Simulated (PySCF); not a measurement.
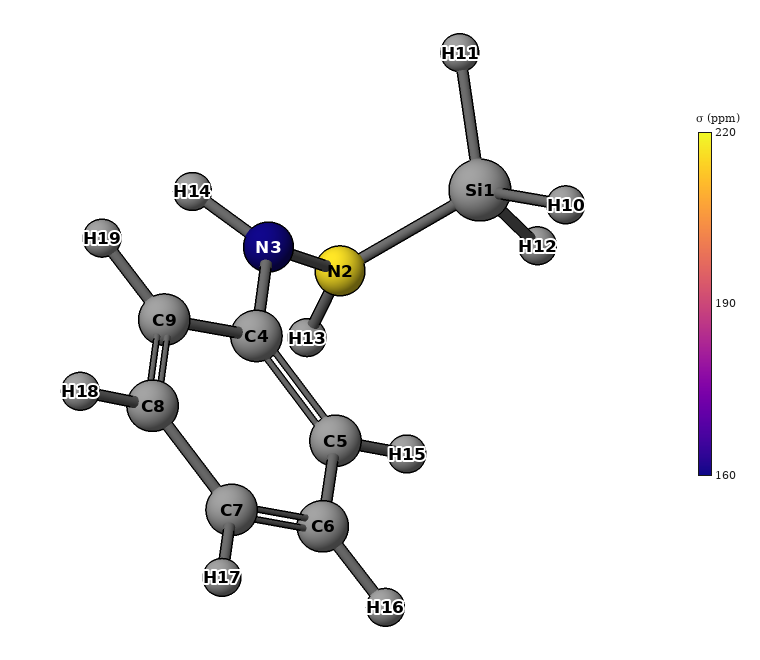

Atoms are coloured by their isotropic NMR shieldings (N only, the others grey). Computed geometry: PBE0-D3(BJ)/def2-SVP optimisation. No frequency run is at hand to confirm it as a minimum. Level of theory: GIAO ωB97X-D/pcSseg-1 NMR shielding, non-relativistic, gas phase (PySCF 2.14.0).

Give the isotropic NMR shieldings of the N atoms atom by atom.

```
atom  σ (ppm)
  N2    216.4
  N3    160.4
```

The wB97X-D/pcSseg-1 NMR shielding run behind this (19 atoms in its input) took 53 s of wall time on one thread of Arm Neoverse V1, with a peak memory of 1.1 GiB. The host was shared, so the time is rough.
